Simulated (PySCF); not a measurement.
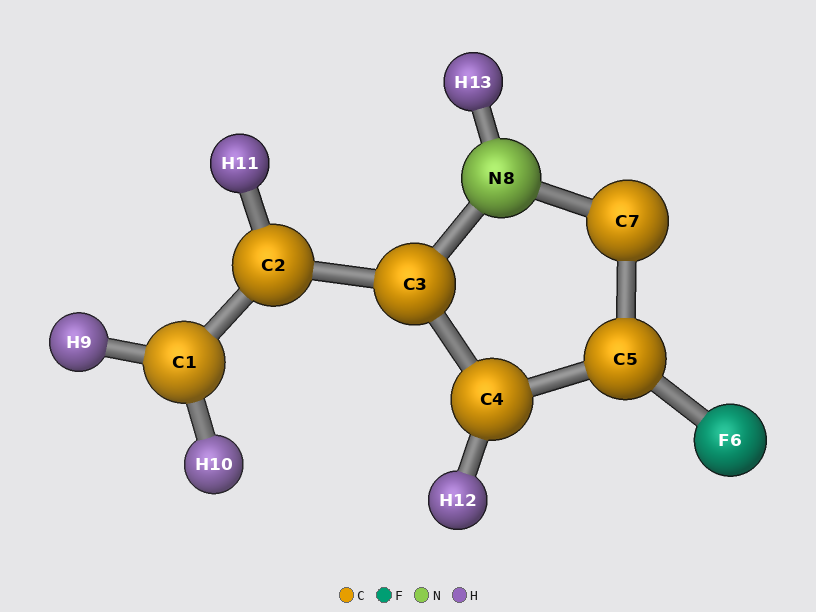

The species is neutral and a spin doublet. Computed geometry: GFN2-xTB optimisation. No frequency run is at hand to confirm it as a minimum. Computed with UKS B3LYP, pcH-1 on C F H N, non-relativistic (PySCF 2.14.0). Fermi-contact and spin-dipolar terms alone, no spin-orbit part.

> Which nucleus has the largest dipolar (anisotropic) hyperfine coupling?

13C at C7: principal values −66.6, −58.5, 125.1 MHz.

List the isotropic and dipolar parts for the nuclei with the largest dipolar parts, one of each equivalent set.

| atom | isotope | a_iso (MHz) | dipolar part (MHz) |
| --- | --- | --- | --- |
| C7 | 13C | 351.6 | −66.6, −58.5, 125.1 |
| F6 | 19F | 20.7 | −40.1, −34.0, 74.1 |
| C3 | 13C | 40.4 | −15.4, −12.8, 28.2 |
| C5 | 13C | 9.3 | −13.8, −11.6, 25.4 |
| C1 | 13C | 12.5 | −10.7, −9.9, 20.6 |
| H13 | 1H | 15.3 | −6.2, −3.9, 10.1 |
| C2 | 13C | −9.3 | −9.0, 3.0, 6.1 |
| C4 | 13C | 14.7 | −7.9, −0.5, 8.4 |

Cost: the PySCF run behind this (13 atoms in its input) took 58 s of wall time on one thread of Arm Neoverse V1, with a peak memory of 0.98 GiB. The host was shared, so the time is rough.
